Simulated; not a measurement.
## Two runs on MoO2

System: MoO2, multiplicity 5.
Method of the first run: UKS r2SCAN-D4/def2-TZVP.

The geometry: r2SCAN-D4/def2-TZVP start. Text and figures count atoms from 1; the logs count them from 0 in places.

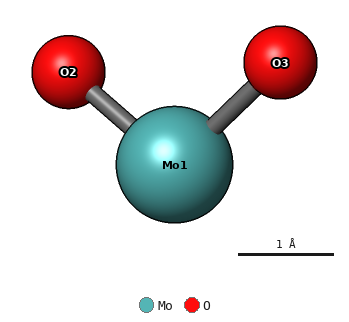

**Figure 1.** The structure as given in the input (ball-and-stick view, seen at a tilt; atoms are numbered from 1 in the order of the input). Sticks mark near contacts. Bond lengths as drawn: Mo–O 1.67 Å.

Input file, the first run:
```yaml
crystal:
  periodic: [false, false, false]
  atoms:
    - {symbol: Mo, position_ang: [0.265408, -0.521781, 0.355159]}
    - {symbol: O, position_ang: [-1.349147, -0.207250, 0.043683]}
    - {symbol: O, position_ang: [1.083739, 0.729041, -0.398842]}
basis:
  gaussian: {orbitals: def2-TZVP}
magnetization: {spin_polarized: true, initial_magnetization: 4}
hamiltonian: {xc: r2scan, dispersion: d4}
scf: {omitted_lower_state_checks: [starts]}
output: {orbitals: {seedname: orbitals}}
relax: {f_tol: 0.02, max_steps: 100}
```

Command:
```bash
dft run in.yaml --threads 4 --pin off --events-out ev --progress --plain --max-ram 3916MiB
```

Hardware: 4 threads of Arm Neoverse V1, 23 GiB of memory available, shared host.

Output, shortened to warnings, some set-up lines, iterations and results (the first run):
```
[...]
mean field evaluation 1: about -5940.3881 eV, gradient 4.4e1 eV
mean field evaluation 2: about -5877.6960 eV, gradient 1.3e2 eV
mean field evaluation 4: about -5947.1136 eV, gradient 1.4e1 eV
mean field evaluation 8: about -5947.9374 eV, gradient 4.0e-2 eV
mean field evaluation 16: about -5947.9321 eV, gradient 5.8e-5 eV
relax step   1: F+E_penalty+E_count = -5947.94422970 eV  Δ(F+E_penalty+E_count) = +0.000e0 eV  max|allowed force component| = 5.303e0 eV/Å  Δτ_max = 0.0000 Å  (46 SCF iters, …
mean field evaluation 32: about -5948.6973 eV, gradient 1.4e-3 eV
relax step   2: F+E_penalty+E_count = -5948.70913924 eV  Δ(F+E_penalty+E_count) = -7.649e-1 eV  max|allowed force component| = 9.576e-1 eV/Å  Δτ_max = 0.1610 Å  (51 SCF …
relax step   3: F+E_penalty+E_count = -5948.97009996 eV  Δ(F+E_penalty+E_count) = -2.610e-1 eV  max|allowed force component| = 1.768e0 eV/Å  Δτ_max = 0.1926 Å  (59 SCF iters, …
relax step   4: F+E_penalty+E_count = -5949.19047154 eV  Δ(F+E_penalty+E_count) = -2.204e-1 eV  max|allowed force component| = 7.331e-2 eV/Å  Δτ_max = 0.2000 Å  (54 SCF …
mean field evaluation 64: about -5949.1802 eV, gradient 2.2e-5 eV
relax step   5: F+E_penalty+E_count = -5949.19184982 eV  Δ(F+E_penalty+E_count) = -1.378e-3 eV  max|allowed force component| = 2.422e-2 eV/Å  Δτ_max = 0.0333 Å  (43 SCF …
relax step   6: F+E_penalty+E_count = -5949.19194154 eV  Δ(F+E_penalty+E_count) = -9.172e-5 eV  max|allowed force component| = 2.005e-3 eV/Å  Δτ_max = 0.0064 Å  (43 SCF …
these checks for a lower state are left out or cut short: starts
610 factors; their error is unknown
mean field -5949.18031316 eV, -218.6283440095 hartree, gradient 2.1e-5 eV, S^2 6.018054; 0 other end points of the search recorded, 0 dependent functions left out
the calculation of the forces begins
reference -5949.18033838 eV, -218.6283449363 hartree; 17, 13 occupied and 85, 89 virtual orbitals, 610 factors
Total energy: -5949.19196676 eV, -218.6287722713 hartree
Atom 0 at     0.097297    -0.191280     0.130199 Å, force    -0.000091     0.000178    -0.000121 eV/Å
Atom 1 at    -1.621794    -0.509777     0.221044 Å, force     0.002005     0.000665    -0.000296 eV/Å
Atom 2 at     1.524497     0.701067    -0.351244 Å, force    -0.001914    -0.000843     0.000417 eV/Å
Dipole moment:     0.040042    -0.078721     0.053582 e Å
Checks for a lower state left out: starts
```

The input of the second run differs as follows (lines with − go, lines with + come):
```diff
-magnetization: {spin_polarized: true, initial_magnetization: 4}
+magnetization: {spin_polarized: true, initial_magnetization: 2}
```

How does the second run compare with the first run?

With the same method and basis, the second run lies 51.9 kcal/mol lower. The HOMO goes from −6.00 to −5.60 eV. The LUMO goes from −6.84 to −4.26 eV. Where the LUMO lies below the HOMO, the two belong to different spins, or the levels aren't filled from the bottom. The dipole moment goes from 0.50 to 4.20 D.

Output, shortened to warnings, some set-up lines, iterations and results (the second run):
```
[...]
mean field evaluation 1: about -5935.6284 eV, gradient 6.7e1 eV
mean field evaluation 2: about -5613.0625 eV, gradient 2.5e2 eV
mean field evaluation 4: about -5949.9604 eV, gradient 1.8e1 eV
mean field evaluation 8: about -5951.3249 eV, gradient 1.2e-1 eV
mean field evaluation 16: about -5951.3197 eV, gradient 1.5e-3 eV
relax step   1: F+E_penalty+E_count = -5951.33179082 eV  Δ(F+E_penalty+E_count) = +0.000e0 eV  max|allowed force component| = 1.084e0 eV/Å  Δτ_max = 0.0000 Å  (40 SCF iters, …
mean field evaluation 32: about -5951.4253 eV, gradient 8.0e-4 eV
relax step   2: F+E_penalty+E_count = -5951.43734777 eV  Δ(F+E_penalty+E_count) = -1.056e-1 eV  max|allowed force component| = 2.105e-1 eV/Å  Δτ_max = 0.0767 Å  (48 SCF …
relax step   3: F+E_penalty+E_count = -5951.44239410 eV  Δ(F+E_penalty+E_count) = -5.046e-3 eV  max|allowed force component| = 2.927e-2 eV/Å  Δτ_max = 0.0207 Å  (42 SCF …
relax step   4: F+E_penalty+E_count = -5951.44240958 eV  Δ(F+E_penalty+E_count) = -1.548e-5 eV  max|allowed force component| = 9.661e-3 eV/Å  Δτ_max = 0.0008 Å  (35 SCF …
these checks for a lower state are left out or cut short: starts
610 factors; their error is unknown
mean field -5951.43034851 eV, -218.7110312833 hartree, gradient 1.8e-5 eV, S^2 2.017513; 0 other end points of the search recorded, 0 dependent functions left out
the calculation of the forces begins
reference -5951.43037468 eV, -218.7110322450 hartree; 16, 14 occupied and 86, 88 virtual orbitals, 610 factors
Total energy: -5951.44243575 eV, -218.7114754813 hartree
Atom 0 at     0.240574    -0.472958     0.321927 Å, force    -0.004914     0.009661    -0.006576 eV/Å
Atom 1 at    -1.422039    -0.264493     0.075816 Å, force     0.009125    -0.002264     0.002075 eV/Å
Atom 2 at     1.181465     0.737461    -0.397743 Å, force    -0.004211    -0.007396     0.004501 eV/Å
Dipole moment:     0.339334    -0.667120     0.454084 e Å
Checks for a lower state left out: starts
```

The two runs side by side:

```csv
quantity,the first run,the second run
outcome,converged,converged
total energy (hartree),−218.628772,−218.711475
HOMO (eV),−6.00,−5.60
LUMO (eV),−6.84,−4.26
dipole moment (D),0.50,4.20
⟨S²⟩,6.018,2.018
largest force (eV/Å),0.002,0.013
basis functions,102,102
wall time (shared host),17 s,12 s
```
